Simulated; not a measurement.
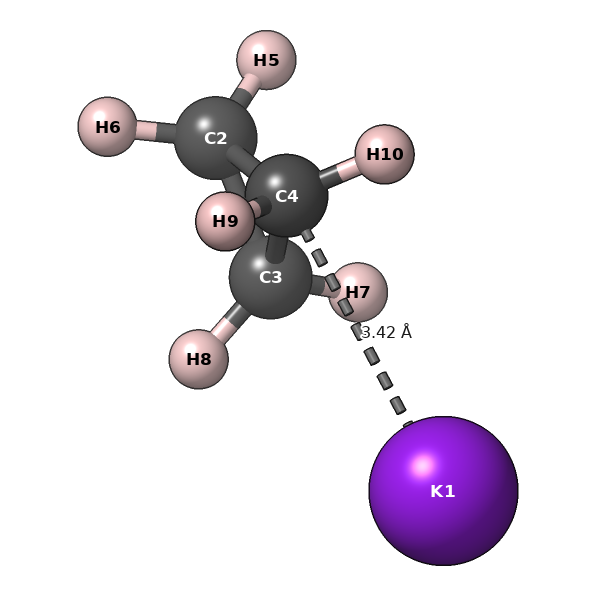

Two molecules or ions; the broken line marks their closest contact (measured against van der Waals radii). Charge +1, singlet. Geometry: a pair of rigid molecules at a changed separation. Program: an electronic-structure code.

Q: Which two species are they?

A: K and C3H6 (`C1CC1.[K+]`).

Give the counterpoise-corrected interaction energy (kcal/mol, monomers kept as in the pair) with RHF-CCSD(T) (frozen core)/def2-TZVPPD; ωB97M-V/def2-TZVPPD.

```csv
level,interaction energy (kcal/mol)
RHF-CCSD(T) (frozen core)/def2-TZVPPD,−8.4
ωB97M-V/def2-TZVPPD,−8.9
```

Timing: 6 timed runs behind this took 4 to 60 s of wall time each (median 10 s), on 4 threads of Intel Xeon Platinum 8488C. The hosts were shared, so the times are rough. The program was a development build.
